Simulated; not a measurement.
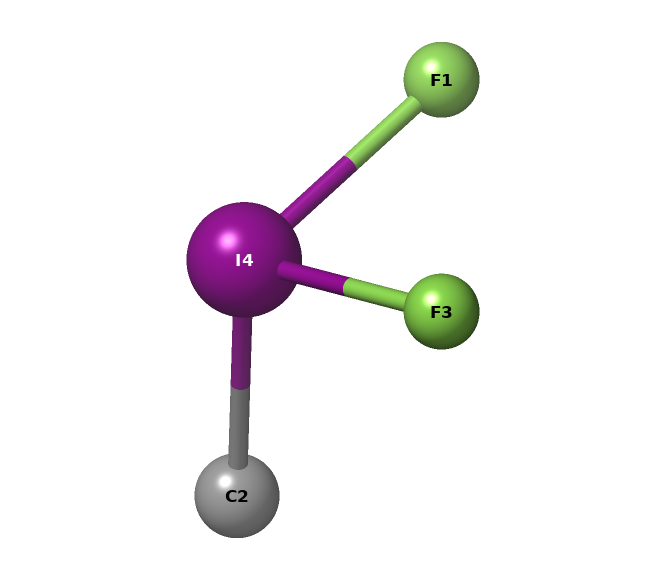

Numbered structure. The species has charge +1 and is a spin singlet. The computed structure is the end point of a PBE0-D4/def2-TZVP optimisation. No frequency run is at hand to confirm it as a minimum.

List the bonds and their lengths.

```tsv
bond	length (Å)
F1–I4	1.864
C2–I4	2.020
F3–I4	1.864
```

The PBE0-D4/def2-TZVP run behind this (4 atoms in its input) took 37 s (wall time) on 2 threads of Intel Xeon Platinum 8259CL. The host was shared, so the time is rough. The program was a development build.
